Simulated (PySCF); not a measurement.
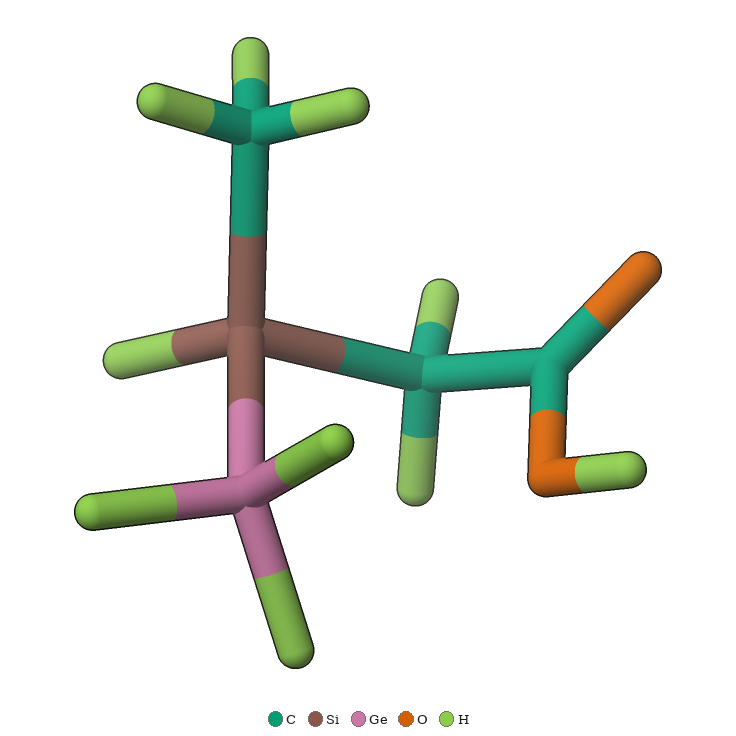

The computed structure is the end point of a GFN2-xTB optimisation. No frequency run is at hand to confirm it as a minimum. Properties computed with B3LYP/def2-SVPD, gas phase (PySCF 2.14.0). Excitations: vertical, linear response.

Predict the main results.

The species is C3H10GeO2Si (`C[Si@H]([GeH3])CC(=O)O`).
- dipole moment: 1.13 D
- HOMO energy (Kohn–Sham orbital): −7.92 eV
- LUMO energy (Kohn–Sham orbital): −0.54 eV
- HOMO–LUMO gap: 7.38 eV
- mean static polarisability: 103.3 bohr³
- lowest vertical singlet excitation: 5.72 eV
- its oscillator strength: 0.005
- brightest of the 8 lowest singlets: 7.27 eV
- its oscillator strength: 0.07

The geometry is semi-empirical. Around Ge, Si such bond lengths and angles can be off by a tenth of an ångström or more and by several degrees, and values that hang on the shape move with them.

The TDDFT B3LYP/def2-SVPD run behind this (17 atoms in its input) took 92 s of wall time on one thread of Arm Neoverse V1, with a peak memory of 0.96 GiB. The host was shared with other jobs, which can slow a run.
